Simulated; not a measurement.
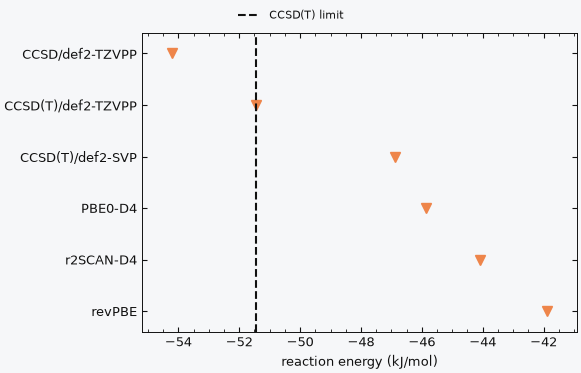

Electronic reaction energy of SiNH₅ (N[SiH3]) + C₃H₈OSi (CC(C)O[SiH]) [singlet] → Si₂H₄O ([SiH]O[SiH3]) [singlet] + C₃H₉N (CC(C)N) (SMILES in brackets) at several levels (functionals in def2-TZVPP unless a basis is named), isolated molecules at PBE0-D4 triple-zeta geometries, minima by their frequencies, no zero-point or thermal terms. The line is frozen-core CCSD(T) at the basis limit (MP2 extrapolated from triple and quadruple zeta, plus CCSD(T) less MP2 in a smaller set). No dispersion term is added to revPBE. The distance of CCSD/def2-TZVPP, CCSD(T)/def2-TZVPP and CCSD(T)/def2-SVP to the limit includes basis error.

### What range do the values span, the line included?

From −54.2 kJ/mol (CCSD/def2-TZVPP) to −41.9 kJ/mol (revPBE).

### What do zero-point energy and temperature add?

Zero-point change 3.3 kJ/mol; at 298.15 K and 1 bar the CCSD(T) limit plus thermal terms gives an enthalpy of reaction of −48.8 and a free energy of −49.2 kJ/mol (harmonic PBE0-D4 modes, ideal gas).

Known limits of this run: one conformer of each flexible molecule.
